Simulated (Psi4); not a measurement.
## Single-point calculation of BH2Cl (charge −1)

The run: single-point calculation of BH2Cl, charge −1, multiplicity 2, SMILES [BH2-]Cl. Method and program: TPSSh/heavy-aug-cc-pVTZ, UKS, ZORA (Psi4 1.11).

The geometry comes from this level: GFN2-xTB.

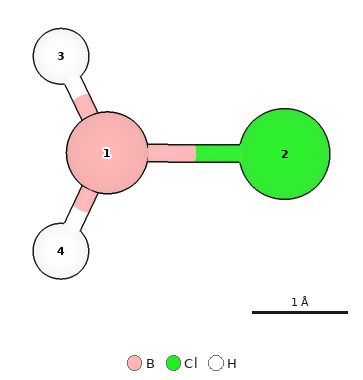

**Figure 1.** The structure (ball-and-stick view, seen on its broad side; atoms are numbered from 1 in the order of the input).

Summary

- outcome: converged
- total energy: −488.455338 hartree
- basis functions: 124
- ⟨S²⟩: 0.753
- hardware: 1 thread of Intel Xeon (Granite Rapids), 12 GiB of memory available, shared host
- wall time: 35 s
- peak memory: 1.2 GiB

Notes

Also noted for this run: unbound anion.

The input (run_ase.py)
```python
import numpy as np
from ase.calculators.psi4 import Psi4
from ase.io import read

mol = read('bclh2.xyz')
calc = Psi4(atoms=mol, method='tpssh', basis='heavy-aug-cc-pVTZ', memory='1600MB', num_threads=1, charge=-1, multiplicity=2, label='calc', reference='uks')
calc.psi4.set_options({'scf_type': 'df', 'relativistic': 'zora'})
mol.calc = calc

print(f'energy: {mol.get_potential_energy():.6f} eV')
```

File bclh2.xyz
```
4
BClH2
B     -0.072740    -0.194320    -0.337270
Cl     1.390160     0.062360     0.884750
H     -0.963970    -0.752550     0.264630
H     -0.353460     0.884500    -0.812110
```

Command:
```bash
python run_ase.py
```

The program's output
```
Relativistic analytic gradients are not implemented yet, re-routing to finite differences.

   => Loading Basis Set <=

    Name: HEAVY-AUG-CC-PVTZ
    Role: ORBITAL
    Keyword: BASIS

         ---------------------------------------------------------
                                   SCF
                              UKS Reference
                        1 Threads,   1525 MiB Core
         ---------------------------------------------------------

  ==> Geometry <==

    Molecular point group: c1
    Full point group: C1

    Geometry (in Angstrom), charge = -1, multiplicity = 2:

       Center              X                  Y                   Z               Mass
    ------------   -----------------  -----------------  -----------------  -----------------
         B           -1.041276281539    -0.197951967447    -0.893046276053    11.009305360000
         CL           0.421623718461     0.058728032553     0.328973723947    34.968852682000
         H           -1.932506281539    -0.756181967447    -0.291146276053     1.007825032230
         H           -1.321996281539     0.880868032553    -1.367886276053     1.007825032230

  Running in c1 symmetry.

  Rotational constants: A =      6.57241  B =      0.44360  C =      0.42482 [cm^-1]
  Rotational constants: A = 197035.96493  B =  13298.72379  C =  12735.67838 [MHz]
  Nuclear repulsion =   35.018506622506017

  Charge       = -1
  Multiplicity = 2
  Electrons    = 25
  Nalpha       = 13
  Nbeta        = 12

  ==> Algorithm <==

  SCF Algorithm Type is DF.
  DIIS enabled.
  MOM disabled.
  Fractional occupation disabled.
  Guess Type is SAD.
  Energy threshold   = 1.00e-06
  Density threshold  = 1.00e-06
  Integral threshold = 1.00e-12

  ==> Primary Basis <==

  Basis Set: HEAVY-AUG-CC-PVTZ
    Blend: HEAVY-AUG-CC-PVTZ
    Number of shells: 42
    Number of basis functions: 124
    Number of Cartesian functions: 144
    Spherical Harmonics?: true
    Max angular momentum: 3

  ==> DFT Potential <==

   => LibXC <=

    Version 7.1.2

   => Composite Functional: TPSSH <=

    TPSSh Hyb-GGA Exchange-Correlation Functional

    Deriv               =              1
    GGA                 =           TRUE
    Meta                =           TRUE

    Exchange Hybrid     =           TRUE
    MP2 Hybrid          =          FALSE

   => Exchange Functionals <=

    0.9000   Tao, Perdew, Staroverov & Scuseria

   => Exact (HF) Exchange <=

    0.1000               HF

   => Correlation Functionals <=

    1.0000   Tao, Perdew, Staroverov & Scuseria

   => LibXC Density Thresholds  <==

    XC_HYB_MGGA_XC_TPSSH:  1.00E-15

   => Molecular Quadrature <=

    Radial Scheme          =       TREUTLER
    Pruning Scheme         =           NONE
    Nuclear Scheme         =       TREUTLER

    Blocking Scheme        =         OCTREE
    BS radius alpha        =              1
    Pruning alpha          =              1
    Radial Points          =             75
    Spherical Points       =            302
    Total Points           =          88534
    Total Blocks           =            717
    Max Points             =            255
    Max Functions          =            124
    Weights Tolerance      =       1.00E-15

   => Loading Basis Set <=

    Name: (HEAVY-AUG-CC-PVTZ AUX)
    Role: JKFIT
    Keyword: DF_BASIS_SCF

  ==> Integral Setup <==

  DFHelper Memory: AOs need 0.039 GiB; user supplied 0.364 GiB.
  SCF_SUBTYPE=INCORE selected. In-core MEM_DF algorithm will be used.
  Using in-core AOs.

  ==> MemDFJK: Density-Fitted J/K Matrices <==

    J tasked:                   Yes
    K tasked:                   Yes
    wK tasked:                   No
    Memory [MiB]:               372
    Algorithm:                 Core
    Schwarz Cutoff:           1E-12
    Mask sparsity (%):       0.0000
    Fitting Condition:        1E-10

   => Auxiliary Basis Set <=

  Basis Set: (HEAVY-AUG-CC-PVTZ AUX)
    Blend: HEAVY-AUG-CC-PVTZ-JKFIT
    Number of shells: 92
    Number of basis functions: 310
    Number of Cartesian functions: 381
    Spherical Harmonics?: true
    Max angular momentum: 4

  Cached 100.0% of DFT collocation blocks in 0.754 [GiB].

 OEINTS: Using relativistic (ZORA) kinetic integrals.

        ____  ____  ___  ___
       /_  / / __ \/ _ \/ _ |
        / /_/ /_/ / , _/ __ |
       /___/\____/_/|_/_/ |_|
      ========================

  ==> ZORA Details <==
    Total number of grid points: 991308
    Total number of batches: 6743
    Using 1 thread(s)

  Minimum eigenvalue in the overlap matrix is 5.2088281470E-04.
  Reciprocal condition number of the overlap matrix is 8.0319855694E-05.
    Using symmetric orthogonalization.

  ==> Pre-Iterations <==

  SCF Guess: Superposition of Atomic Densities via on-the-fly atomic UHF (no occupation information).

   -------------------------
    Irrep   Nso     Nmo
   -------------------------
     A        124     124
   -------------------------
    Total     124     124
   -------------------------

  ==> Iterations <==

                           Total Energy        Delta E     RMS |[F,P]|

   @DF-UKS iter SAD:  -487.93827574553194   -4.87938e+02   0.00000e+00
   @DF-UKS iter   1:  -488.23695944586262   -2.98684e-01   4.43797e-03 DIIS/ADIIS
   @DF-UKS iter   2:  -487.87538869951658    3.61571e-01   6.13987e-03 DIIS/ADIIS
   @DF-UKS iter   3:  -488.43821636250357   -5.62828e-01   1.19114e-03 DIIS/ADIIS
   @DF-UKS iter   4:  -488.45337056772894   -1.51542e-02   4.53326e-04 DIIS/ADIIS
   @DF-UKS iter   5:  -488.45517797596159   -1.80741e-03   1.32396e-04 DIIS/ADIIS
   @DF-UKS iter   6:  -488.45532173140890   -1.43755e-04   3.82829e-05 DIIS
   @DF-UKS iter   7:  -488.45533770368354   -1.59723e-05   7.73764e-06 DIIS
   @DF-UKS iter   8:  -488.45533836177140   -6.58088e-07   3.29772e-06 DIIS
   @DF-UKS iter   9:  -488.45533846908967   -1.07318e-07   8.24021e-07 DIIS
  Energy and wave function converged.

  ==> Post-Iterations <==

   Electrons on quadrature grid:
      Nalpha   =   12.9999883251 ; deviation = -1.167e-05
      Nbeta    =   11.9999997530 ; deviation = -2.470e-07
      Ntotal   =   24.9999880781 ; deviation = -1.192e-05

   @Spin Contamination Metric:   3.443724869E-03
   @S^2 Expected:                7.500000000E-01
   @S^2 Observed:                7.534437249E-01
   @S   Expected:                5.000000000E-01
   @S   Observed:                5.000000000E-01

    Orbital Energies [Eh]
    ---------------------

    Alpha Occupied:

       1A   -101.977668     2A     -9.222583     3A     -6.910083
       4A     -6.906354     5A     -6.905300     6A     -6.491277
       7A     -0.572772     8A     -0.268734     9A     -0.138217
      10A     -0.131707    11A     -0.101717    12A     -0.062830
      13A      0.053282

    Alpha Virtual:

      14A      0.128258    15A      0.134120    16A      0.134565
      17A      0.138939    18A      0.202755    19A      0.221539
      20A      0.222143    21A      0.242095    22A      0.246919
      23A      0.259188    24A      0.302189    25A      0.307663
      26A      0.313999    27A      0.341960    28A      0.379251
      29A      0.383172    30A      0.408119    31A      0.428303
      32A      0.430530    33A      0.450891    34A      0.452764
      35A      0.497294    36A      0.508295    37A      0.543792
      38A      0.648257    39A      0.666038    40A      0.682312
      41A      0.690538    42A      0.695406    43A      0.716479
      44A      0.739858    45A      0.767450    46A      0.778884
      47A      0.791274    48A      0.802886    49A      0.811228
      50A      0.811939    51A      0.888148    52A      0.896553
      53A      0.926314    54A      0.943287    55A      0.949935
      56A      1.000553    57A      1.007819    58A      1.154732
      59A      1.178196    60A      1.179259    61A      1.209339
      62A      1.231869    63A      1.285404    64A      1.374406
      65A      1.381896    66A      1.433002    67A      1.479065
      68A      1.488559    69A      1.489920    70A      1.574298
      71A      1.605780    72A      1.628469    73A      1.664135
      74A      1.763234    75A      1.847188    76A      1.885969
      77A      2.070834    78A      2.083192    79A      2.144652
      80A      2.154306    81A      2.249179    82A      2.261101
      83A      2.280951    84A      2.308811    85A      2.355152
      86A      2.367814    87A      2.391057    88A      2.469233
      89A      2.497367    90A      2.529239    91A      2.538575
      92A      2.541127    93A      2.758399    94A      2.762599
      95A      2.836037    96A      2.891810    97A      2.993569
      98A      2.997318    99A      3.084274   100A      3.094494
     101A      3.131256   102A      3.170503   103A      3.182677
     104A      3.473757   105A      3.509077   106A      3.750049
     107A      3.812570   108A      3.907425   109A      3.917177
     110A      4.029180   111A      4.304374   112A      4.458680
     113A      4.526881   114A      4.555425   115A      4.574424
     116A      4.648937   117A      4.685275   118A      4.758239
     119A      4.908494   120A      5.112035   121A      5.127311
     122A      5.277048   123A      6.065909   124A      9.870012

    Beta Occupied:

       1A   -101.977283     2A     -9.222221     3A     -6.909927
       4A     -6.905145     5A     -6.905077     6A     -6.482213
       7A     -0.569925     8A     -0.251570     9A     -0.134146
      10A     -0.126107    11A     -0.092100    12A     -0.060563

    Beta Virtual:

      13A      0.130198    14A      0.134313    15A      0.142445
      16A      0.143515    17A      0.180380    18A      0.207834
      19A      0.223222    20A      0.225571    21A      0.250313
      22A      0.255974    23A      0.265390    24A      0.306081
      25A      0.316090    26A      0.321918    27A      0.350131
      28A      0.389958    29A      0.390878    30A      0.414897
      31A      0.436149    32A      0.451269    33A      0.457835
      34A      0.458283    35A      0.507220    36A      0.514102
      37A      0.561346    38A      0.664023    39A      0.677758
      40A      0.693312    41A      0.695042    42A      0.707565
      43A      0.735073    44A      0.749796    45A      0.771317
      46A      0.786114    47A      0.801114    48A      0.811945
      49A      0.817594    50A      0.819552    51A      0.897721
      52A      0.903218    53A      0.932986    54A      0.948262
      55A      0.953294    56A      1.009436    57A      1.022136
      58A      1.163721    59A      1.186902    60A      1.188233
      61A      1.211861    62A      1.233685    63A      1.294835
      64A      1.378031    65A      1.386356    66A      1.446594
      67A      1.484943    68A      1.503078    69A      1.503123
      70A      1.583080    71A      1.616629    72A      1.633540
      73A      1.671744    74A      1.788407    75A      1.871282
      76A      1.899159    77A      2.097860    78A      2.104405
      79A      2.180337    80A      2.199898    81A      2.275102
      82A      2.298616    83A      2.311730    84A      2.325495
      85A      2.384598    86A      2.390107    87A      2.409530
      88A      2.476730    89A      2.511097    90A      2.536849
      91A      2.543461    92A      2.558564    93A      2.768490
      94A      2.794426    95A      2.845279    96A      2.912493
      97A      2.997034    98A      3.000591    99A      3.088101
     100A      3.098326   101A      3.135919   102A      3.178492
     103A      3.193965   104A      3.496675   105A      3.542699
     106A      3.766549   107A      3.831664   108A      3.927536
     109A      3.927889   110A      4.038114   111A      4.367010
     112A      4.517949   113A      4.546594   114A      4.589167
     115A      4.621453   116A      4.685334   117A      4.759102
     118A      4.806411   119A      4.970433   120A      5.188603
     121A      5.190741   122A      5.341626   123A      6.072186
     124A      9.908781

    Final Occupation by Irrep:
              A
    DOCC [    12 ]
    SOCC [     1 ]
    NA   [    13 ]
    NB   [    12 ]

  @DF-UKS Final Energy:  -488.45533846908967

   => Energetics <=

    Nuclear Repulsion Energy =             35.0185066225060169
    One-Electron Energy =                -747.2076584012086187
    Two-Electron Energy =                 253.7737498577814108
    DFT Exchange-Correlation Energy =     -30.0399365481684946
    Empirical Dispersion Energy =           0.0000000000000000
    VV10 Nonlocal Energy =                  0.0000000000000000
    Total Energy =                       -488.4553384690896678

  UHF NO Occupations:
  HONO-2 :   11  A 1.9997678
  HONO-1 :   12  A 1.9989023
  HONO-0 :   13  A 1.0000000
  LUNO+0 :   14  A 0.0010977
  LUNO+1 :   15  A 0.0002322
  LUNO+2 :   16  A 0.0001998
  LUNO+3 :   17  A 0.0001809

Computation Completed

Properties will be evaluated at   0.000000,   0.000000,   0.000000 [a0]

Properties computed using the SCF density matrix

 Multipole Moments:

 ------------------------------------------------------------------------------------
     Multipole            Electronic (a.u.)      Nuclear  (a.u.)        Total (a.u.)
 ------------------------------------------------------------------------------------

 L = 1.  Multiply by 2.5417464519 to convert [e a0] to [Debye]
 Dipole X            :          3.3523956           -2.4439464            0.9084491
 Dipole Y            :          0.1251428            0.2519057            0.3770486
 Dipole Z            :          2.0945036           -1.0047875            1.0897161
 Magnitude           :                                                    1.4679669

 ------------------------------------------------------------------------------------

	total time  =         33 seconds =       0.55 minutes
```

Standard output
```
energy: -13291.546771 eV
```
